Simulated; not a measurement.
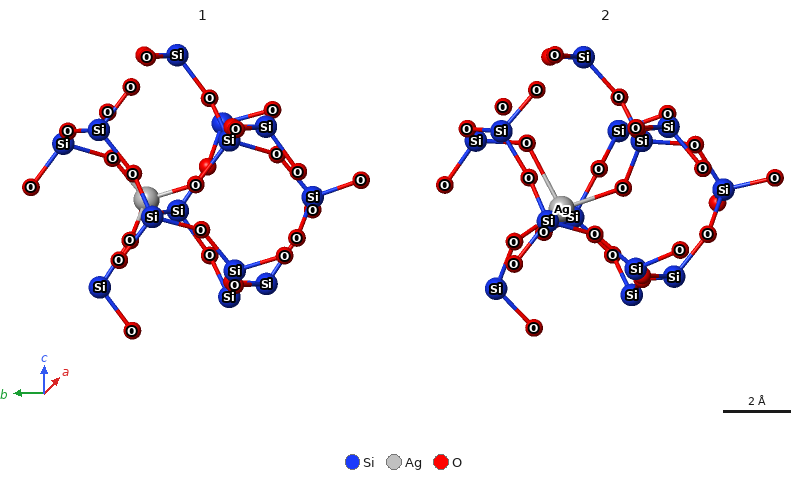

Two geometries of a defect cell of composition Si$_{23}$AgO$_{48}$ (cell charge −2), drawn at one scale. One is the start of a relaxation, the other its converged end. The picture is a ball-and-stick view of the atoms within 5.0 Å of the atom that moves most (axes of the cell of the calculation, reduced to other axes (origin shifted)), seen from a free direction. Lengths and directions refer to the drawn axes.

Computed with an electronic-structure code, DFT, PBEsol, PAW, plane waves. Set-up: plane-wave cutoff 420 eV; k-point mesh 1 × 1 × 1; mesh shifted by (0.25, 0.25, 0.25); collinear spin; atoms relaxed in a fixed cell; force threshold 0.03 eV/Å; at most 80 steps.

> Which of the two is the end point?

Structure 2 is the relaxed one. An O atom moves most: 0.88 Å along [1 −2 −1]. Largest moves by element: O 0.88 Å, Ag 0.66 Å, Si 0.32 Å. The cell stays as it was. Among the contacts that change: Ag–O 1.612 → 2.226 Å, Ag–O 1.579 → 1.998 Å, Ag–O 1.625 → 1.999 Å, O–Si 1.560 → 1.666 Å. Among the angles between lasting bonds that change: O–Ag–O 108.7° → 156.7°, Si–O–Ag 144.5° → 119.6°, Si–O–Ag 142.2° → 119.7°. The energy falls by 17.258 eV per cell of the calculation in 11 geometry steps. Largest force component: 20 eV/Å at the start, 0.017 eV/Å at the end. Cost: 21 s on 1 × NVIDIA GB300 Max-Q with 8 threads of Arm Neoverse-V2, peak memory 2 GiB.

Limits of the set-up: the cell is charged, on a uniform background, and energies carry no finite-size correction.
